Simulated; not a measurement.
# Molecular dynamics, with input and output: BH3O2 (part 1 of 2)

The run: molecular dynamics of BH3O2. Method and program: RKS PBE/def2-mTZVP.

One setting was made poor on purpose. It belongs to a series of runs on one base structure; here: dynamics from the start. Figures and captions count atoms from 1; the log counts them from 0 in places.

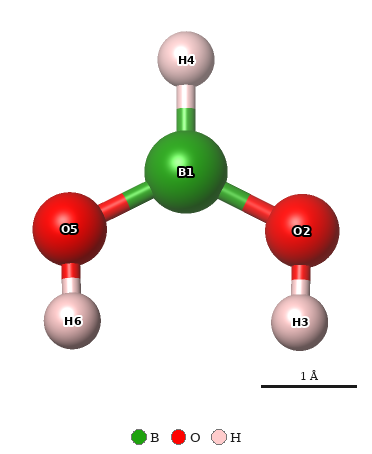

The structure as given in the input (ball-and-stick view, seen at an oblique angle; atoms are numbered from 1 in the order of the input). Bond lengths as drawn: B–H 1.20 Å, B–O 1.37 Å and H–O 0.98 Å.

Input:
```yaml
crystal:
  periodic: [false, false, false]
  atoms:
    - { symbol: B, position_ang: [-0.002548, -0.065443, -0.012531] }
    - { symbol: O, position_ang: [-0.020373, -0.062735, 1.361647] }
    - { symbol: H, position_ang: [-0.87895, -0.286971, 1.768759] }
    - { symbol: H, position_ang: [1.037315, 0.206156, -0.542837] }
    - { symbol: O, position_ang: [-1.065727, -0.350251, -0.835451] }
    - { symbol: H, position_ang: [-1.900617, -0.568856, -0.378988] }
basis:
  gaussian: { orbitals: def2-mTZVP }
hamiltonian:
  xc: pbe
md:
  timestep: 1.0
  n_steps: 150
  ensemble: nvt_langevin
  temperature: 300.0
  initial_velocities: maxwell_boltzmann
  seed: 481445
  friction: 1.0
```

Machine: 1 thread of AMD EPYC (Zen 3), 32 GiB of memory available, shared host.

Launched with:
```bash
dft run input.yaml --threads 1 --pin off --max-ram 2048MiB --backend cpu --events-out ev --progress --plain --runs-dir out
```

What the program printed:
```
Engine: dft, x86_64-unknown-linux-gnu
Functional definition: PBE
  parameter kappa = 0.804
  parameter beta = 0.06672455060314922
  exchange = pbe_x(kappa = kappa, mu = beta*pi^2/3)
  correlation = pbe_c(beta = beta)
610 factors; their error is unknown
mean field evaluation 1: about -4808.9065 eV, gradient 7.5e1 eV
mean field evaluation 2: about -4781.2865 eV, gradient 1.4e2 eV
mean field evaluation 4: about -4817.9928 eV, gradient 4.9e0 eV
mean field evaluation 8: about -4818.0383 eV, gradient 3.3e-2 eV
mean field -4818.03833332 eV, -177.0596429659 hartree, gradient 2.3e-5 eV, S^2 0.000000; 0 other end points of the search recorded, 0 dependent functions left out
the calculation of the forces begins
reference -4818.03836829 eV, -177.0596442511 hartree; 12, 12 occupied and 64, 64 virtual orbitals, 610 factors
md step     0: t =     0.00 fs  T =   250.0 K  F+E_penalty+E_count = -4818.03833332 eV  E_kin = 0.193890 eV  (25 SCF iters)
these checks for a lower state are left out or cut short: starts, cluster_reference, orbital_swaps, neighbouring_geometries, increment
610 factors; their error is unknown
mean field evaluation 16: about -4818.0368 eV, gradient 1.4e0 eV
mean field -4818.02777470 eV, -177.0592549438 hartree, gradient 8.7e-6 eV, S^2 0.000000; 0 other end points of the search recorded, 0 dependent functions left out
the calculation of the forces begins
reference -4818.02780965 eV, -177.0592562279 hartree; 12, 12 occupied and 64, 64 virtual orbitals, 610 factors
md step     1: t =     1.00 fs  T =   228.9 K  F+E_penalty+E_count = -4818.02777470 eV  E_kin = 0.177564 eV  (31 SCF iters)
[... from here on the SCF iterations and repeated set-up lines of each step are left out, up to the last step ...]
md step     2: t =     2.00 fs  T =   377.2 K  F+E_penalty+E_count = -4818.03010153 eV  E_kin = 0.292549 eV  (30 SCF iters)
md step     3: t =     3.00 fs  T =   340.9 K  F+E_penalty+E_count = -4818.01624631 eV  E_kin = 0.264425 eV  (30 SCF iters)
md step     4: t =     4.00 fs  T =   472.4 K  F+E_penalty+E_count = -4817.95394788 eV  E_kin = 0.366373 eV  (30 SCF iters)
md step     5: t =     5.00 fs  T =   291.2 K  F+E_penalty+E_count = -4817.87806223 eV  E_kin = 0.225845 eV  (30 SCF iters)
md step     6: t =     6.00 fs  T =   320.1 K  F+E_penalty+E_count = -4817.91432028 eV  E_kin = 0.248254 eV  (30 SCF iters)
md step     7: t =     7.00 fs  T =   289.4 K  F+E_penalty+E_count = -4817.96175765 eV  E_kin = 0.224416 eV  (30 SCF iters)
md step     8: t =     8.00 fs  T =   239.7 K  F+E_penalty+E_count = -4817.96195050 eV  E_kin = 0.185925 eV  (30 SCF iters)
md step     9: t =     9.00 fs  T =   264.1 K  F+E_penalty+E_count = -4817.94982623 eV  E_kin = 0.204825 eV  (31 SCF iters)
md step    10: t =    10.00 fs  T =   209.0 K  F+E_penalty+E_count = -4817.94609298 eV  E_kin = 0.162106 eV  (31 SCF iters)
md step    11: t =    11.00 fs  T =   536.3 K  F+E_penalty+E_count = -4817.93794648 eV  E_kin = 0.415948 eV  (31 SCF iters)
md step    12: t =    12.00 fs  T =   376.9 K  F+E_penalty+E_count = -4817.90038923 eV  E_kin = 0.292300 eV  (30 SCF iters)
md step    13: t =    13.00 fs  T =   262.0 K  F+E_penalty+E_count = -4817.89139896 eV  E_kin = 0.203190 eV  (31 SCF iters)
md step    14: t =    14.00 fs  T =   164.2 K  F+E_penalty+E_count = -4817.89591224 eV  E_kin = 0.127352 eV  (31 SCF iters)
md step    15: t =    15.00 fs  T =   277.5 K  F+E_penalty+E_count = -4817.87164174 eV  E_kin = 0.215251 eV  (31 SCF iters)
md step    16: t =    16.00 fs  T =   288.4 K  F+E_penalty+E_count = -4817.87180513 eV  E_kin = 0.223655 eV  (26 SCF iters)
md step    17: t =    17.00 fs  T =   320.7 K  F+E_penalty+E_count = -4817.88836743 eV  E_kin = 0.248706 eV  (31 SCF iters)
md step    18: t =    18.00 fs  T =   359.1 K  F+E_penalty+E_count = -4817.91305347 eV  E_kin = 0.278470 eV  (31 SCF iters)
md step    19: t =    19.00 fs  T =   220.2 K  F+E_penalty+E_count = -4817.93454385 eV  E_kin = 0.170773 eV  (30 SCF iters)
md step    20: t =    20.00 fs  T =   318.1 K  F+E_penalty+E_count = -4817.92437338 eV  E_kin = 0.246668 eV  (31 SCF iters)
md step    21: t =    21.00 fs  T =   486.3 K  F+E_penalty+E_count = -4817.89852701 eV  E_kin = 0.377159 eV  (30 SCF iters)
md step    22: t =    22.00 fs  T =   270.9 K  F+E_penalty+E_count = -4817.85667825 eV  E_kin = 0.210088 eV  (29 SCF iters)
md step    23: t =    23.00 fs  T =   224.6 K  F+E_penalty+E_count = -4817.81418180 eV  E_kin = 0.174215 eV  (31 SCF iters)
md step    24: t =    24.00 fs  T =   520.4 K  F+E_penalty+E_count = -4817.84873412 eV  E_kin = 0.403595 eV  (30 SCF iters)
md step    25: t =    25.00 fs  T =   342.6 K  F+E_penalty+E_count = -4817.90411797 eV  E_kin = 0.265694 eV  (30 SCF iters)
md step    26: t =    26.00 fs  T =   150.9 K  F+E_penalty+E_count = -4817.88518685 eV  E_kin = 0.117024 eV  (31 SCF iters)
md step    27: t =    27.00 fs  T =   212.6 K  F+E_penalty+E_count = -4817.87842067 eV  E_kin = 0.164877 eV  (31 SCF iters)
md step    28: t =    28.00 fs  T =   196.2 K  F+E_penalty+E_count = -4817.87975082 eV  E_kin = 0.152149 eV  (31 SCF iters)
md step    29: t =    29.00 fs  T =   429.4 K  F+E_penalty+E_count = -4817.89830382 eV  E_kin = 0.332988 eV  (31 SCF iters)
md step    30: t =    30.00 fs  T =   360.6 K  F+E_penalty+E_count = -4817.91989664 eV  E_kin = 0.279655 eV  (31 SCF iters)
md step    31: t =    31.00 fs  T =    96.0 K  F+E_penalty+E_count = -4817.92762800 eV  E_kin = 0.074428 eV  (31 SCF iters)
md step    32: t =    32.00 fs  T =   179.2 K  F+E_penalty+E_count = -4817.91919430 eV  E_kin = 0.138982 eV  (30 SCF iters)
md step    33: t =    33.00 fs  T =   259.2 K  F+E_penalty+E_count = -4817.89664421 eV  E_kin = 0.201063 eV  (26 SCF iters)
md step    34: t =    34.00 fs  T =   169.5 K  F+E_penalty+E_count = -4817.89939968 eV  E_kin = 0.131473 eV  (31 SCF iters)
md step    35: t =    35.00 fs  T =   257.5 K  F+E_penalty+E_count = -4817.90343042 eV  E_kin = 0.199683 eV  (31 SCF iters)
md step    36: t =    36.00 fs  T =   250.3 K  F+E_penalty+E_count = -4817.89291372 eV  E_kin = 0.194115 eV  (30 SCF iters)
md step    37: t =    37.00 fs  T =   310.7 K  F+E_penalty+E_count = -4817.90312577 eV  E_kin = 0.240959 eV  (30 SCF iters)
md step    38: t =    38.00 fs  T =   448.6 K  F+E_penalty+E_count = -4817.91380238 eV  E_kin = 0.347934 eV  (30 SCF iters)
md step    39: t =    39.00 fs  T =   310.7 K  F+E_penalty+E_count = -4817.87284035 eV  E_kin = 0.240954 eV  (30 SCF iters)
md step    40: t =    40.00 fs  T =   317.9 K  F+E_penalty+E_count = -4817.87484009 eV  E_kin = 0.246513 eV  (31 SCF iters)
md step    41: t =    41.00 fs  T =   332.4 K  F+E_penalty+E_count = -4817.89939431 eV  E_kin = 0.257820 eV  (31 SCF iters)
md step    42: t =    42.00 fs  T =   383.3 K  F+E_penalty+E_count = -4817.91027957 eV  E_kin = 0.297280 eV  (30 SCF iters)
md step    43: t =    43.00 fs  T =   270.8 K  F+E_penalty+E_count = -4817.89579197 eV  E_kin = 0.209999 eV  (29 SCF iters)
md step    44: t =    44.00 fs  T =   182.7 K  F+E_penalty+E_count = -4817.87390436 eV  E_kin = 0.141705 eV  (30 SCF iters)
md step    45: t =    45.00 fs  T =   346.3 K  F+E_penalty+E_count = -4817.89667003 eV  E_kin = 0.268605 eV  (30 SCF iters)
md step    46: t =    46.00 fs  T =   266.4 K  F+E_penalty+E_count = -4817.88963269 eV  E_kin = 0.206610 eV  (30 SCF iters)
md step    47: t =    47.00 fs  T =   374.2 K  F+E_penalty+E_count = -4817.88353278 eV  E_kin = 0.290216 eV  (30 SCF iters)
md step    48: t =    48.00 fs  T =   288.4 K  F+E_penalty+E_count = -4817.92006182 eV  E_kin = 0.223641 eV  (31 SCF iters)
md step    49: t =    49.00 fs  T =   390.4 K  F+E_penalty+E_count = -4817.94898069 eV  E_kin = 0.302793 eV  (30 SCF iters)
md step    50: t =    50.00 fs  T =   249.1 K  F+E_penalty+E_count = -4817.93043705 eV  E_kin = 0.193223 eV  (30 SCF iters)
md step    51: t =    51.00 fs  T =   262.1 K  F+E_penalty+E_count = -4817.89530945 eV  E_kin = 0.203301 eV  (26 SCF iters)
md step    52: t =    52.00 fs  T =   353.1 K  F+E_penalty+E_count = -4817.87438462 eV  E_kin = 0.273836 eV  (30 SCF iters)
md step    53: t =    53.00 fs  T =   129.5 K  F+E_penalty+E_count = -4817.84279131 eV  E_kin = 0.100415 eV  (31 SCF iters)
md step    54: t =    54.00 fs  T =   314.9 K  F+E_penalty+E_count = -4817.85484970 eV  E_kin = 0.244260 eV  (31 SCF iters)
md step    55: t =    55.00 fs  T =   206.2 K  F+E_penalty+E_count = -4817.85787107 eV  E_kin = 0.159915 eV  (31 SCF iters)
md step    56: t =    56.00 fs  T =   228.9 K  F+E_penalty+E_count = -4817.84277954 eV  E_kin = 0.177522 eV  (30 SCF iters)
md step    57: t =    57.00 fs  T =   394.0 K  F+E_penalty+E_count = -4817.87161637 eV  E_kin = 0.305595 eV  (31 SCF iters)
md step    58: t =    58.00 fs  T =   236.2 K  F+E_penalty+E_count = -4817.87888527 eV  E_kin = 0.183217 eV  (31 SCF iters)
md step    59: t =    59.00 fs  T =   236.3 K  F+E_penalty+E_count = -4817.88209451 eV  E_kin = 0.183253 eV  (31 SCF iters)
md step    60: t =    60.00 fs  T =   448.8 K  F+E_penalty+E_count = -4817.90759019 eV  E_kin = 0.348054 eV  (29 SCF iters)
md step    61: t =    61.00 fs  T =   279.3 K  F+E_penalty+E_count = -4817.92270888 eV  E_kin = 0.216652 eV  (30 SCF iters)
md step    62: t =    62.00 fs  T =   256.2 K  F+E_penalty+E_count = -4817.91989273 eV  E_kin = 0.198668 eV  (30 SCF iters)
md step    63: t =    63.00 fs  T =   233.0 K  F+E_penalty+E_count = -4817.90046876 eV  E_kin = 0.180730 eV  (31 SCF iters)
md step    64: t =    64.00 fs  T =   362.7 K  F+E_penalty+E_count = -4817.91301664 eV  E_kin = 0.281279 eV  (31 SCF iters)
md step    65: t =    65.00 fs  T =   208.4 K  F+E_penalty+E_count = -4817.91713752 eV  E_kin = 0.161617 eV  (30 SCF iters)
md step    66: t =    66.00 fs  T =   336.6 K  F+E_penalty+E_count = -4817.91826646 eV  E_kin = 0.261077 eV  (31 SCF iters)
md step    67: t =    67.00 fs  T =   228.8 K  F+E_penalty+E_count = -4817.92122914 eV  E_kin = 0.177476 eV  (30 SCF iters)
md step    68: t =    68.00 fs  T =   232.9 K  F+E_penalty+E_count = -4817.90897888 eV  E_kin = 0.180663 eV  (31 SCF iters)
md step    69: t =    69.00 fs  T =   211.9 K  F+E_penalty+E_count = -4817.90845525 eV  E_kin = 0.164317 eV  (26 SCF iters)
md step    70: t =    70.00 fs  T =   232.6 K  F+E_penalty+E_count = -4817.89480893 eV  E_kin = 0.180380 eV  (30 SCF iters)
md step    71: t =    71.00 fs  T =   326.8 K  F+E_penalty+E_count = -4817.87339687 eV  E_kin = 0.253444 eV  (31 SCF iters)
md step    72: t =    72.00 fs  T =   282.6 K  F+E_penalty+E_count = -4817.87067429 eV  E_kin = 0.219140 eV  (30 SCF iters)
md step    73: t =    73.00 fs  T =   466.4 K  F+E_penalty+E_count = -4817.87387137 eV  E_kin = 0.361696 eV  (30 SCF iters)
md step    74: t =    74.00 fs  T =   363.5 K  F+E_penalty+E_count = -4817.90036850 eV  E_kin = 0.281884 eV  (31 SCF iters)
md step    75: t =    75.00 fs  T =   333.0 K  F+E_penalty+E_count = -4817.91450905 eV  E_kin = 0.258228 eV  (30 SCF iters)
md step    76: t =    76.00 fs  T =   416.0 K  F+E_penalty+E_count = -4817.88401228 eV  E_kin = 0.322647 eV  (30 SCF iters)
md step    77: t =    77.00 fs  T =   384.8 K  F+E_penalty+E_count = -4817.86013349 eV  E_kin = 0.298418 eV  (30 SCF iters)
md step    78: t =    78.00 fs  T =   228.0 K  F+E_penalty+E_count = -4817.87357423 eV  E_kin = 0.176800 eV  (30 SCF iters)
md step    79: t =    79.00 fs  T =   168.6 K  F+E_penalty+E_count = -4817.89864179 eV  E_kin = 0.130750 eV  (31 SCF iters)
md step    80: t =    80.00 fs  T =    90.7 K  F+E_penalty+E_count = -4817.91600301 eV  E_kin = 0.070353 eV  (31 SCF iters)
md step    81: t =    81.00 fs  T =   152.7 K  F+E_penalty+E_count = -4817.92648986 eV  E_kin = 0.118453 eV  (31 SCF iters)
md step    82: t =    82.00 fs  T =   325.2 K  F+E_penalty+E_count = -4817.92479979 eV  E_kin = 0.252206 eV  (31 SCF iters)
md step    83: t =    83.00 fs  T =   349.8 K  F+E_penalty+E_count = -4817.88689508 eV  E_kin = 0.271271 eV  (31 SCF iters)
md step    84: t =    84.00 fs  T =   579.4 K  F+E_penalty+E_count = -4817.82683060 eV  E_kin = 0.449358 eV  (31 SCF iters)
md step    85: t =    85.00 fs  T =   428.0 K  F+E_penalty+E_count = -4817.81858343 eV  E_kin = 0.331906 eV  (31 SCF iters)
md step    86: t =    86.00 fs  T =   442.3 K  F+E_penalty+E_count = -4817.89828713 eV  E_kin = 0.343037 eV  (30 SCF iters)
md step    87: t =    87.00 fs  T =   629.3 K  F+E_penalty+E_count = -4817.95388328 eV  E_kin = 0.488084 eV  (26 SCF iters)
md step    88: t =    88.00 fs  T =   351.4 K  F+E_penalty+E_count = -4817.96193072 eV  E_kin = 0.272536 eV  (30 SCF iters)
md step    89: t =    89.00 fs  T =   233.3 K  F+E_penalty+E_count = -4817.93923779 eV  E_kin = 0.180967 eV  (31 SCF iters)
md step    90: t =    90.00 fs  T =   290.9 K  F+E_penalty+E_count = -4817.93389042 eV  E_kin = 0.225615 eV  (31 SCF iters)
md step    91: t =    91.00 fs  T =   385.2 K  F+E_penalty+E_count = -4817.94154645 eV  E_kin = 0.298730 eV  (31 SCF iters)
md step    92: t =    92.00 fs  T =   283.5 K  F+E_penalty+E_count = -4817.93370598 eV  E_kin = 0.219844 eV  (30 SCF iters)
md step    93: t =    93.00 fs  T =   264.6 K  F+E_penalty+E_count = -4817.90889181 eV  E_kin = 0.205208 eV  (31 SCF iters)
md step    94: t =    94.00 fs  T =   206.8 K  F+E_penalty+E_count = -4817.93567910 eV  E_kin = 0.160406 eV  (30 SCF iters)
md step    95: t =    95.00 fs  T =   187.6 K  F+E_penalty+E_count = -4817.94267256 eV  E_kin = 0.145463 eV  (30 SCF iters)
md step    96: t =    96.00 fs  T =   287.5 K  F+E_penalty+E_count = -4817.90904897 eV  E_kin = 0.222958 eV  (30 SCF iters)
md step    97: t =    97.00 fs  T =   276.6 K  F+E_penalty+E_count = -4817.85960185 eV  E_kin = 0.214516 eV  (31 SCF iters)
md step    98: t =    98.00 fs  T =   461.0 K  F+E_penalty+E_count = -4817.83281632 eV  E_kin = 0.357541 eV  (30 SCF iters)
md step    99: t =    99.00 fs  T =   454.7 K  F+E_penalty+E_count = -4817.79833639 eV  E_kin = 0.352614 eV  (30 SCF iters)
md step   100: t =   100.00 fs  T =   257.8 K  F+E_penalty+E_count = -4817.76074399 eV  E_kin = 0.199964 eV  (30 SCF iters)
md step   101: t =   101.00 fs  T =   196.9 K  F+E_penalty+E_count = -4817.74024019 eV  E_kin = 0.152746 eV  (31 SCF iters)
md step   102: t =   102.00 fs  T =   275.4 K  F+E_penalty+E_count = -4817.71386426 eV  E_kin = 0.213611 eV  (30 SCF iters)
md step   103: t =   103.00 fs  T =   235.0 K  F+E_penalty+E_count = -4817.67858271 eV  E_kin = 0.182223 eV  (31 SCF iters)
md step   104: t =   104.00 fs  T =   128.4 K  F+E_penalty+E_count = -4817.67129167 eV  E_kin = 0.099561 eV  (31 SCF iters)
md step   105: t =   105.00 fs  T =   516.9 K  F+E_penalty+E_count = -4817.70478779 eV  E_kin = 0.400862 eV  (26 SCF iters)
md step   106: t =   106.00 fs  T =   277.4 K  F+E_penalty+E_count = -4817.73586026 eV  E_kin = 0.215111 eV  (30 SCF iters)
md step   107: t =   107.00 fs  T =   224.2 K  F+E_penalty+E_count = -4817.75194931 eV  E_kin = 0.173866 eV  (31 SCF iters)
md step   108: t =   108.00 fs  T =   487.7 K  F+E_penalty+E_count = -4817.73002232 eV  E_kin = 0.378255 eV  (31 SCF iters)
md step   109: t =   109.00 fs  T =   132.2 K  F+E_penalty+E_count = -4817.70424273 eV  E_kin = 0.102564 eV  (31 SCF iters)
md step   110: t =   110.00 fs  T =   236.1 K  F+E_penalty+E_count = -4817.69214117 eV  E_kin = 0.183080 eV  (30 SCF iters)
md step   111: t =   111.00 fs  T =   380.0 K  F+E_penalty+E_count = -4817.67808240 eV  E_kin = 0.294675 eV  (30 SCF iters)
md step   112: t =   112.00 fs  T =   405.1 K  F+E_penalty+E_count = -4817.75440858 eV  E_kin = 0.314201 eV  (31 SCF iters)
md step   113: t =   113.00 fs  T =   267.5 K  F+E_penalty+E_count = -4817.81059717 eV  E_kin = 0.207475 eV  (31 SCF iters)
md step   114: t =   114.00 fs  T =   213.6 K  F+E_penalty+E_count = -4817.81321645 eV  E_kin = 0.165684 eV  (31 SCF iters)
md step   115: t =   115.00 fs  T =   251.9 K  F+E_penalty+E_count = -4817.80979044 eV  E_kin = 0.195373 eV  (31 SCF iters)
md step   116: t =   116.00 fs  T =   186.9 K  F+E_penalty+E_count = -4817.80898953 eV  E_kin = 0.144927 eV  (31 SCF iters)
md step   117: t =   117.00 fs  T =   239.6 K  F+E_penalty+E_count = -4817.78408650 eV  E_kin = 0.185794 eV  (30 SCF iters)
md step   118: t =   118.00 fs  T =   245.7 K  F+E_penalty+E_count = -4817.80054319 eV  E_kin = 0.190536 eV  (30 SCF iters)
md step   119: t =   119.00 fs  T =   213.7 K  F+E_penalty+E_count = -4817.83363285 eV  E_kin = 0.165715 eV  (30 SCF iters)
md step   120: t =   120.00 fs  T =   168.1 K  F+E_penalty+E_count = -4817.80239418 eV  E_kin = 0.130365 eV  (31 SCF iters)
md step   121: t =   121.00 fs  T =   331.5 K  F+E_penalty+E_count = -4817.77498215 eV  E_kin = 0.257069 eV  (31 SCF iters)
md step   122: t =   122.00 fs  T =   228.3 K  F+E_penalty+E_count = -4817.78801112 eV  E_kin = 0.177032 eV  (26 SCF iters)
md step   123: t =   123.00 fs  T =   179.0 K  F+E_penalty+E_count = -4817.82860409 eV  E_kin = 0.138830 eV  (31 SCF iters)
```

Run time: the PBE/def2-mTZVP dynamics run behind this (6 atoms in its input) took 2.6 min of wall time on one thread of AMD EPYC 7R43 (Zen 3). The machine was shared, so the time is rough. The program was a development build.
